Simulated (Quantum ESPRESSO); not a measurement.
# The band structure of GaN

A single layer of GaN with a hexagonal cell, flat, with a = 3.214 Å in the plane. The bands below were taken from a PBE calculation by Quantum ESPRESSO (a plane-wave cutoff of 1415 eV). Dots are the computed points. Zero is the top of the valence band.

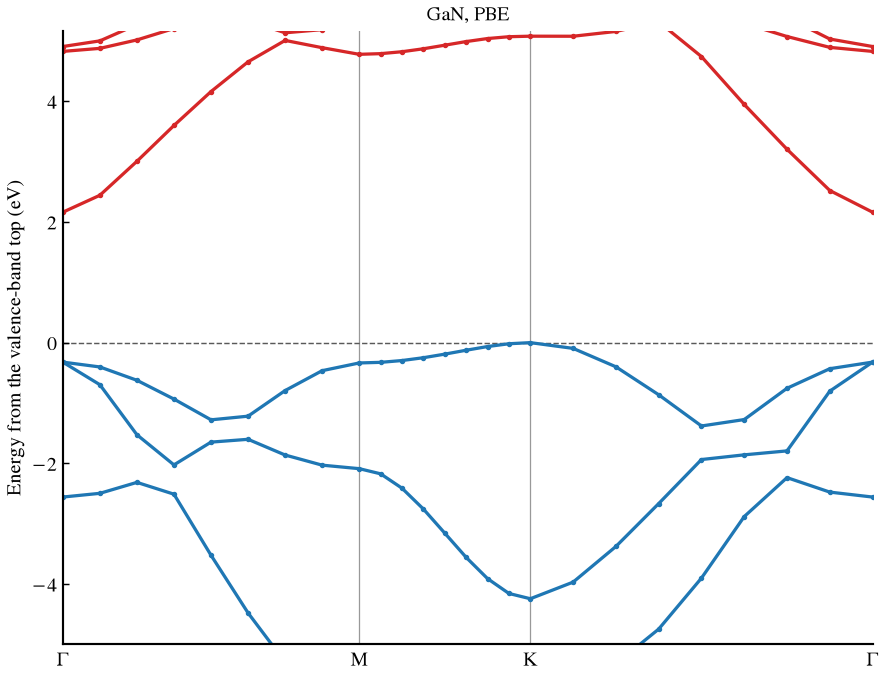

## Exercises

1. Where on the path does the valence band peak?
2. Where is the bottom of the conduction band?
3. Is the gap on this path direct, and how large is it?

## Answers

1. At K.
2. At Γ.
3. Indirect, 2.16 eV; the smallest vertical gap is 2.48 eV.

Gaps from PBE tend to fall short of measured ones, often by a third or more.

Wall times in the study that this comes from, which may hold more runs than are used here (Quantum ESPRESSO's pw.x, PBE, GaN, 2 atoms, cutoff 104 Ry), all on 8 MPI ranks of Arm Neoverse V1, shared host:

| run | k-mesh | wall time |
| --- | --- | --- |
| SCF | 12×12×1 | 20 s |
| bands at fixed density | – | 6.3 s |

Each time is that of one step. Some steps read the files of earlier runs, which need not all be listed here.

[This study's Quantum ESPRESSO runs used version 7.5.]
